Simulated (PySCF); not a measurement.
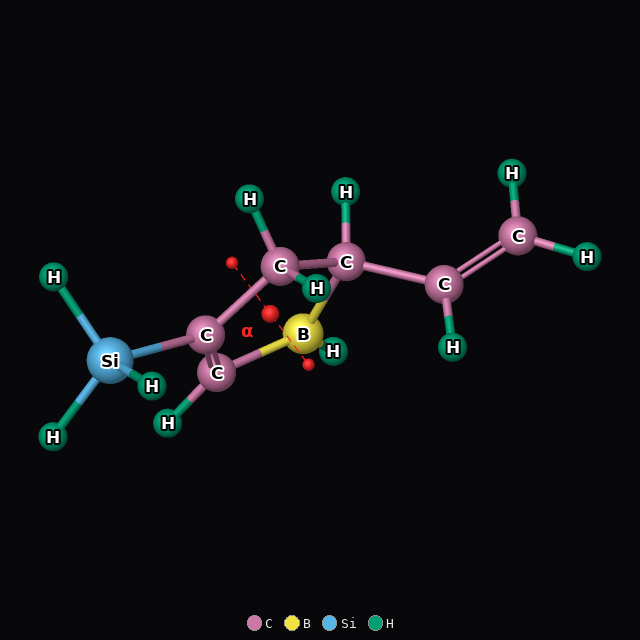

The small points mark where nucleus-independent chemical shifts (NICS) were computed: at the centre of each lettered ring and 1 Å above and below it. The geometry was computed by an optimisation with GFN2-xTB. No frequency run is at hand to confirm it as a minimum. Method: GIAO PBE0/pcSseg-1 NMR shielding, non-relativistic, gas phase (PySCF 2.14.0).

Give NICS(0), NICS(1) and the out-of-plane component NICS(1)zz for each ring (means of the two sides).

```tsv
ring	members	NICS(0)	NICS(1)	NICS(1)zz
α	C4B	2.7	−3.9	−5.8
```

Values in ppm.

> What do the values say about the ring currents?

Ring α: weak, as in a non-aromatic ring. NICS is one index among several.

The geometry is semi-empirical. Around B, Si such bond lengths and angles can be off by a tenth of an ångström or more and by several degrees, and values that hang on the shape move with them.

Timing: the PBE0/pcSseg-1 NMR shielding run behind this (19 atoms in its input) took 79 s (wall time) on one thread of Arm Neoverse N1, with a peak memory of 0.88 GiB. The host was shared with other jobs.
